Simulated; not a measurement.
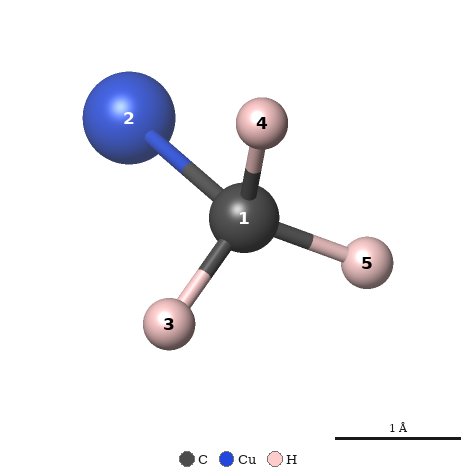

Charge 0, singlet. The geometry was computed by an optimisation with PBE-D4/def2-SVP. No frequency run is at hand to confirm it as a minimum.

Give these bond angles: Cu2–C1–H3, H3–C1–H4.

```tsv
angle	degrees
Cu2–C1–H3	108.8
H3–C1–H4	110.1
```

The calculation behind this (5 atoms in its input) needed 6 s (wall time) on 2 threads (processor not recorded). The program was a development build.
